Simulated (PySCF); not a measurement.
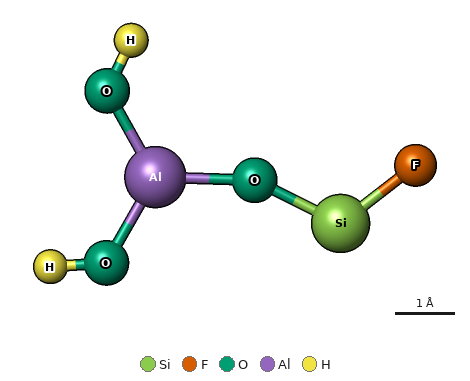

*The structure as given in the input (ball-and-stick view, seen on its broad side). Sticks mark near contacts.*

Bond lengths as drawn: Al–O 1.69 to 1.70 Å, F–Si 1.64 Å, H–O 0.96 Å and O–Si 1.64 Å.

**Run report: AlSiH2O3F, EPR calculation**

System: AlSiH2O3F, multiplicity 3.
Method: UKS BHandHLYP, IGLO-III on Al F O Si, pcH-1 on H, non-relativistic, mean-field spin-orbit, GIAO (PySCF 2.14.0).

### Input file
```
{"job": {"kind": "epr", "xc": "BHandHLYP"}, "charge": 0, "multiplicity": 3}
Si     1.249664     2.267422    -0.372270
F      2.309721     2.906365     0.696561
O      0.521776     0.872084     0.102318
Al    -0.409070    -0.532574    -0.119406
O     -0.586208    -1.663984     1.122724
O     -1.155150    -0.757697    -1.618141
H     -0.177647    -1.607384     1.987381
H     -1.707084    -1.512718    -1.827037
```

The first line tells a small driver script what to run in PySCF; the rest is the geometry in Å.

Run on 1 CPU thread, shared host.

Launched with:
```bash
OMP_NUM_THREADS=1 python <driver script> task.json out
```

### What the program printed
```
UKS, coarse grid
  cycle   1  E = -858.30509137  |g| = 9.93e-01
  cycle   2  E = -856.62499667  |g| = 2.01e+00
  cycle   3  E = -858.63565629  |g| = 3.31e-01
  cycle   4  E = -858.80134167  |g| = 2.15e-01
  cycle   5  E = -858.82242942  |g| = 9.42e-02
  cycle   6  E = -858.82749815  |g| = 4.96e-02
  cycle   7  E = -858.82920253  |g| = 2.13e-02
  cycle   8  E = -858.82952905  |g| = 3.61e-03
  cycle   9  E = -858.82954409  |g| = 1.69e-03
  cycle  10  E = -858.82954655  |g| = 9.58e-04
UKS, final grid
  cycle   1  E = -858.82954680  |g| = 1.11e-03
  cycle   2  E = -858.82954669  |g| = 1.40e-03
  cycle   3  E = -858.82954731  |g| = 1.17e-04
  cycle   4  E = -858.82954734  |g| = 7.99e-05
  cycle   5  E = -858.82954735  |g| = 1.05e-05
E = -858.82954735 Eh   <S^2> = 2.0032 (exact 2.0000)
g shifts (ppm)      1          2          3
  rmc          -193       -193       -193
  gc             50         29         49
  oz_so       -3426      -2050       -553
  total       -3569      -2214       -697
hyperfine (MHz)  atom isotope    a_iso     a_fc   dipolar eigenvalues
    0  29Si    -969.21    -970.74    -84.19      8.96     75.23
    1   19F     252.04     251.03   -140.38     22.79    117.59
    2   17O     -47.66     -47.65    -12.43     -2.69     15.12
    3  27Al       1.76       1.78     -1.37      0.10      1.26
    4   17O      -0.32      -0.32     -0.78      0.30      0.49
    5   17O       0.46       0.46     -0.26      0.12      0.14
    6    1H      -0.18      -0.18     -0.85     -0.54      1.39
    7    1H      -0.20      -0.20     -0.60     -0.58      1.17
zero-field splitting (cm-1)  D = -0.1936  E = -0.0159  (spin-spin -0.2748, spin-orbit 0.0812)
```

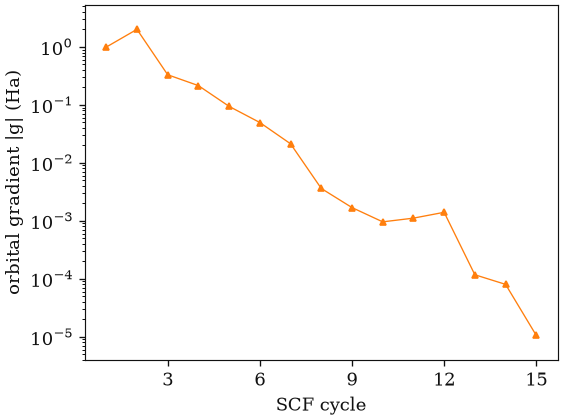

*Convergence of the self-consistent field: orbital gradient |g| against the SCF cycle.*

All cycles printed in the log are drawn one after another.

### Summary

- outcome: converged
- total energy: −858.829547 hartree
- ⟨S²⟩: 2.003
- isotropic g: 2.0002
- wall time: 97 s
- peak memory: 0.81 GiB

Hardware used: one thread of Arm Neoverse V1. The machine was shared with other jobs.
